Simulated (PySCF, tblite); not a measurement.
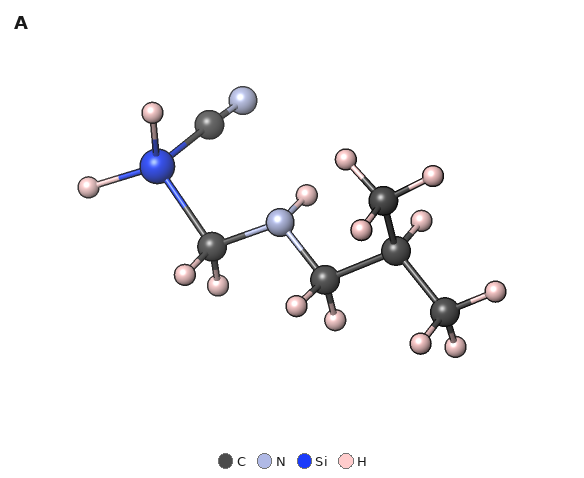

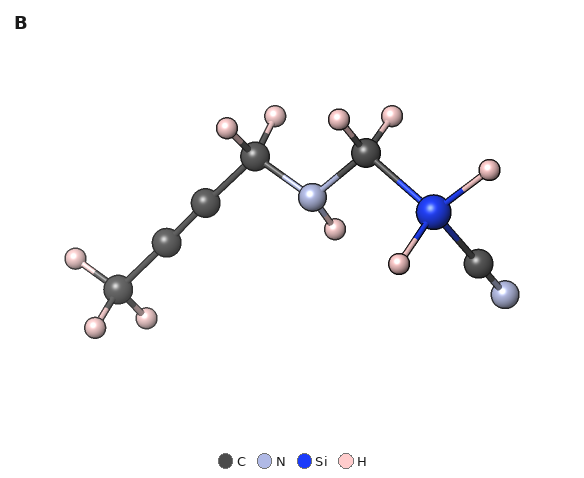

Two related species, optimised with GFN2-xTB; properties computed with PySCF 2.14.0. Both: charge 0, singlet.

### Identify both.

A is C6H14N2Si (CC(C)CNC[SiH2]C#N), B is C6H10N2Si (CC#CCNC[SiH2]C#N).

Compare them. With PBE0/pcSseg-1: dipole moment (D), HOMO–LUMO gap (eV), HOMO energy (Kohn–Sham orbital) (eV), shielding of Si (ppm), Hirshfeld charge of Si (e), IAO charge of Si (e). With GFN2-xTB: mean Si–C length (Å), mean Si–H length (Å).

```csv
quantity,A,B
dipole moment (D),3.55,3.46
HOMO–LUMO gap (eV),6.40,6.44
HOMO energy (Kohn–Sham orbital) (eV),−6.80,−6.86
shielding of Si (ppm),417.3,417.1
Hirshfeld charge of Si (e),0.39,0.39
IAO charge of Si (e),0.77,0.77
mean Si–C length (Å),1.888,1.888
mean Si–H length (Å),1.463,1.463
```

Each is one conformer, and GFN2-xTB frequency runs at these geometries show minima.

The geometry is semi-empirical. Around Si such bond lengths and angles can be off by a tenth of an ångström or more and by several degrees, and values that hang on the shape move with them.

Wall-clock times with 19 to 23 atoms in the input: PBE0/pcSseg-1 NMR shielding in PySCF (2 runs), 54 to 65 s each. They ran on one thread of Arm Neoverse V1. The times give a sense of scale. The hosts were shared with other jobs, which can slow a run.
